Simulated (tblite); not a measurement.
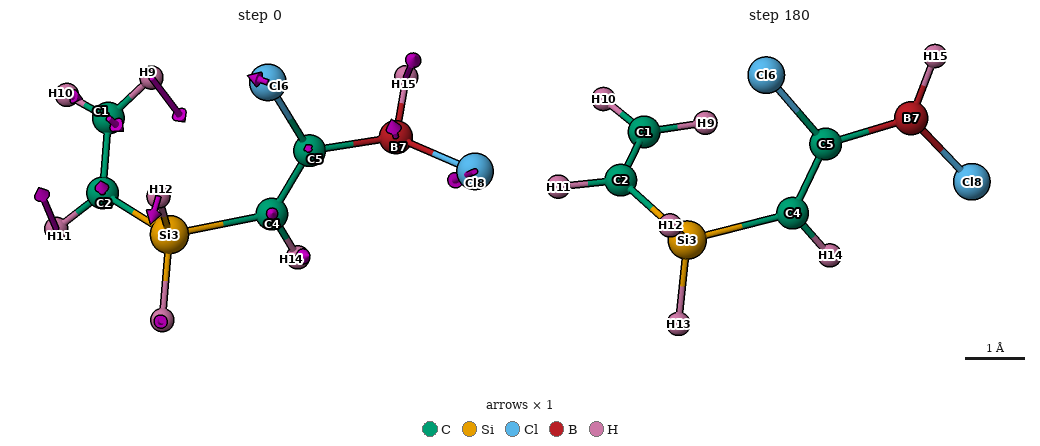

The structure of C4H7BCl2Si before (left) and after (right) a relaxation, at one scale. The purple arrows give the displacements, at their true length.

The picture is a ball-and-stick view, seen at a tilt.

The calculation used GFN2-xTB geometry optimisation, gas phase in tblite 0.8.0. 

**Summarise the run.**

The energy falls by 20.7 kcal/mol in 180 geometry steps. The atom that moves furthest after the best rigid fit is Cl8 (1.68 Å). By element the largest moves are Cl 1.68 Å, H 1.35 Å, C 0.49 Å, B 0.44 Å, Si 0.12 Å. Among the contacts that change: B7–Cl8 1.850 → 1.691 Å, C1–H10 1.113 → 1.080 Å, Si3–Cl6 3.232 → 3.200 Å, Si3–C4 1.863 → 1.888 Å. Bond angles that change, for instance: C4–C5–B7 117.7° → 126.9°, C5–C4–H14 123.9° → 116.2°, C5–B7–H15 114.8° → 122.1°. Among other motions, groups turn about C2–Si3 by about 60°, Si3–C4 by about 25°. Cost: 2.8 s on 1 thread of Arm Neoverse N1, on a shared host.
